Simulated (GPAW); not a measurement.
# Mn pairs in Ge: coupling against concentration

A nearest pair of Mn atoms sits in cells of Ge of growing size. How does dilution change its coupling?

Calculated with GPAW 26.7.0; PBE; plane waves with GPAW's PAW setups, scalar-relativistic.

## (1) Starting point

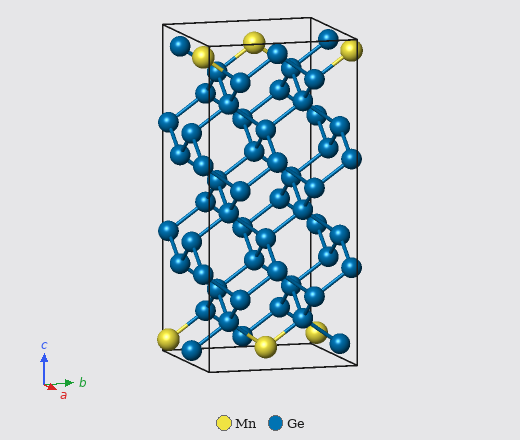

The starting structure, seen slightly off an axis (manganese yellow, germanium blue). This picture shows the conventional cell, with its axes. Some periodic images of atoms are drawn too.

This is the first member shown.

## (2) The first member

This run shows input and output; the others differ as the table says.

The input, order1.py:

```python
import json
import numpy as np
from ase import Atoms
from ase.parallel import paropen, parprint
from gpaw import GPAW

atoms = Atoms(['Mn', 'Mn', 'Ge', 'Ge', 'Ge', 'Ge', 'Ge', 'Ge', 'Ge', 'Ge', 'Ge', 'Ge', 'Ge', 'Ge', 'Ge', 'Ge', 'Ge', 'Ge', 'Ge', 'Ge', 'Ge', 'Ge', 'Ge', 'Ge'],
    cell=[[16.974, 0.0, 0.0],
         [0.0, 5.658, 0.0],
         [0.0, 0.0, 5.658]],
    scaled_positions=[[0.0, 0.0, 0.0],
         [0.083333, 0.25, 0.25],
         [0.0, 0.5, 0.5],
         [0.083333, 0.75, 0.75],
         [0.166667, 0.0, 0.5],
         [0.25, 0.25, 0.75],
         [0.166667, 0.5, 0.0],
         [0.25, 0.75, 0.25],
         [0.333333, 0.0, 0.0],
         [0.416667, 0.25, 0.25],
         [0.333333, 0.5, 0.5],
         [0.416667, 0.75, 0.75],
         [0.5, 0.0, 0.5],
         [0.583333, 0.25, 0.75],
         [0.5, 0.5, 0.0],
         [0.583333, 0.75, 0.25],
         [0.666667, 0.0, 0.0],
         [0.75, 0.25, 0.25],
         [0.666667, 0.5, 0.5],
         [0.75, 0.75, 0.75],
         [0.833333, 0.0, 0.5],
         [0.916667, 0.25, 0.75],
         [0.833333, 0.5, 0.0],
         [0.916667, 0.75, 0.25]],
    pbc=True,
    magmoms=[4.5, 4.5, 0.0, 0.0, 0.0, 0.0, 0.0, 0.0, 0.0, 0.0, 0.0, 0.0, 0.0, 0.0, 0.0, 0.0, 0.0, 0.0, 0.0, 0.0, 0.0, 0.0, 0.0, 0.0])
atoms.calc = GPAW(mode={'name': 'pw', 'ecut': 450},
    xc='PBE',
    kpts={'size': (2, 5, 5), 'gamma': True},
    occupations={'name': 'fermi-dirac', 'width': 0.05},
    convergence={'density': 1e-05, 'energy': 1e-05},
    maxiter=200,
    mixer={'name': 'pulay', 'beta': 0.05, 'nmaxold': 6, 'weight': 50},
    symmetry={'tolerance': 1e-4},
    txt='order1.txt')
e = atoms.get_potential_energy(force_consistent=True)
res = {'free_energy': e, 'energy_sigma0': atoms.get_potential_energy(), 'fermi_energy': atoms.calc.get_fermi_level()}
res['moments'] = atoms.get_magnetic_moments().tolist()
res['total'] = atoms.get_magnetic_moment()
parprint('site moments (muB):', np.round(res['moments'], 3))
parprint(f"total moment: {res['total']:.3f} muB")
parprint(f'free energy: {e:.6f} eV')
atoms.calc.write('order1.gpw')
with paropen('results.json', 'w') as f:
    json.dump(res, f)
```

Run with:

```console
> OMP_NUM_THREADS=1 mpirun -n 4 gpaw python order1.py > order1.log
```

Numbers of over 12 decimals in the logs are rounded to 6 here.

The log of the run:

```text
site moments (muB): [ 3.043e+00  3.043e+00 -3.900e-02 -3.900e-02 -4.600e-02  2.000e-03
 -4.600e-02  2.000e-03 -8.000e-03 -4.000e-03 -4.000e-03 -2.000e-03
 -3.000e-03 -3.000e-03 -3.000e-03 -3.000e-03 -4.000e-03 -8.000e-03
 -2.000e-03 -4.000e-03  2.000e-03 -4.600e-02  2.000e-03 -4.600e-02]
total moment: 6.129 muB
free energy: -114.473109 eV

--- order1.txt ---
Input parameters:
  mode=PW(ecut=450),
  convergence={'density': 1e-05, 'energy': 1e-05},
  kpts=MonkhorstPack(size=(2, 5, 5), gamma=True),
  maxiter=200,
  mixer=Pulay(name='pulay', nmaxold=6, beta=0.05, weight=50, sigma=0.015, g_ss=None),
  occupations=Occupations(name='fermi-dirac', width=0.05),
  symmetry=Symmetry(tolerance=0.0001),
  xc=XC(name='PBE')

Diagonalizing LCAO Hamiltonian
Converting LCAO to pw mode
    .-----------------------------------------.
   /|                                         |
  / |  Ge            Ge            Ge         |
 *  |                                         |
 |  |       Ge            Ge            Ge    |
 | Ge           Ge             Ge             |
 |  |   Ge    Ge      Ge    Ge      Ge    Ge  |
 |  .-----------------------------------------.
 | / Mn   Ge       Ge  Ge        Ge  Ge      /
 |/                                         /
 Mn------------Ge------------Ge------------*

Atoms  # Å, Bohr magnetons
|    | symbol |         x |        y |        z |    initial magnetic moments |
|----|--------|-----------|----------|----------|-----------------------------|
|  0 |     Mn |  0.000000 | 0.000000 | 0.000000 | ( 0.0000,  0.0000,  4.5000) |
[...]
Zero:              0.438374
  External:          0.000000
  Xc:             -147.764993
  Entropy:          -0.034395
  Spinorbit:         0.000000
  ----------------------------
  Free energy:    -114.473109
  Extrapolated:   -114.455911

dipole moment: (-93.386776, -104.891847, -104.891847)  # |e|*Ang

Total magnetic moment: (0.000000, 0.000000, 6.129467)

Local magnetic moments
|        x |        y |         z |
|----------|----------|-----------|
| 0.000000 | 0.000000 |  3.042819 |  # Mn   0
| 0.000000 | 0.000000 |  3.042832 |  # Mn   1
| 0.000000 | 0.000000 | -0.039015 |  # Ge   2
| 0.000000 | 0.000000 | -0.039015 |  # Ge   3
| 0.000000 | 0.000000 | -0.045567 |  # Ge   4
[...]
| 0.000000 | 0.000000 |  0.002158 |  # Ge  20
| 0.000000 | 0.000000 | -0.045567 |  # Ge  21
| 0.000000 | 0.000000 |  0.002158 |  # Ge  22
| 0.000000 | 0.000000 | -0.045567 |  # Ge  23

Fermi level: 5.351
Eigenvalues  # (at kpt = [0.000, 0.000, 0.000])
| band index |      eig [eV] | occ [0-1] |      eig [eV] | occ [0-1] |
|------------|---------------|-----------|---------------|-----------|
|          0 |       -74.996 |     1.000 |       -71.634 |     1.000 |
|        ... |               |           |               |           |
|         51 |         3.587 |     1.000 |         4.907 |     1.000 |
|         52 |         3.656 |     1.000 |         5.003 |     0.999 |
|         53 |         3.918 |     1.000 |         5.095 |     0.994 |
|         54 |         4.045 |     1.000 |         5.323 |     0.636 |
[...]
|         64 |         6.425 |     0.000 |         6.775 |     0.000 |
|         65 |         6.464 |     0.000 |         6.814 |     0.000 |
|         66 |         6.704 |     0.000 |         7.001 |     0.000 |
|        ... |               |           |               |           |
|         80 |         8.548 |     0.000 |         8.747 |     0.000 |

No gap
No difference between direct/indirect transitions


[key lines of the parts left out:]
Converged in 40 steps
```

The job ended after 13 min (4 MPI ranks of Arm Neoverse V1, shared host; peak memory 2.1 GiB).

After 40 cycles the largest moment stands at 3.04 μB.

## (3) The series

The mesh follows the cell. Each member is run with parallel and with opposed moments. For E = −J e1·e2 with unit vectors, counted once a pair, J = (E_opposed − E_parallel) / 2n, n being the images of the partner at that distance, since the cell repeats. Farther images are folded into J, and in so small a cell they can weigh as much as the nearest, so J is an effective number of this cell and no pair coupling.

| share of the sites | atoms, n | parallel (eV) | opposed (eV) | opposed less parallel (meV) | J (meV) | mean moment, parallel (μB) | mean moment, opposed (μB) | net moment, parallel (μB a cell) |
| --- | --- | --- | --- | --- | --- | --- | --- | --- |
| 0.083 | 24, 1 | -114.4731 | -114.9931 | -519.95 | -259.98 | 3.04 | 3.24 | 6.13 |
| 0.125 | 16, 1 | -78.4409 | -78.9746 | -533.65 | -266.82 | 3.02 | 3.24 | 6.04 |
| 0.250 | 8, 1 | -42.4236 | -43.0886 | -665.05 | -332.52 | 2.97 | 3.26 | 6.03 |

```
share of the sites 0.125: J = -533.65 / (2 × 1) = -266.82 meV
```

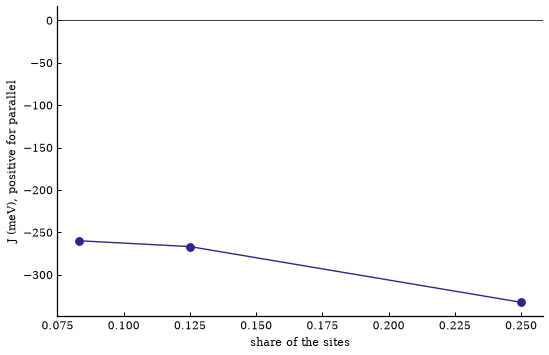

Coupling along the series.

## (4) Summary of results

| Item | Value |
| --- | --- |
| strongest coupling | -332.52 meV at share of the sites 0.250 |
| parallel lower at | no member |
| opposed lower at | 0.083, 0.125, 0.250 |

What this shows: Opposed moments are lower wherever the coupling is resolved; it is strongest at share of the sites 0.250, -332.52 meV, and stands at -332.52 meV for the last member. Differences under about 1 meV are not resolved, and mesh and smearing were not tested in this series. The atoms were not relaxed, which can shift moments and couplings. The cells are small and neutral, with no compensating defects, so carriers and concentrations exceed those of most samples. Trends hold for the rows shown; the series may have further members. Spin–orbit coupling is left out.

[Logs and program files are shortened in this print: banners, set-up blocks, solver, clock and traceback lines can be left out without a mark of their own.]

[Logs are printed without paths, hosts, clocks, repeated set-up lines and the standing remarks that a program may print on its own settings, such as how far it seeks lower states.]

[Hosts, paths, dates, database ids (printed as entryN), source tags and the programs' standing remarks are cut or masked in the printed files.]

[Where a cell is said to come from a database of computed structures, the database is the Materials Project.]
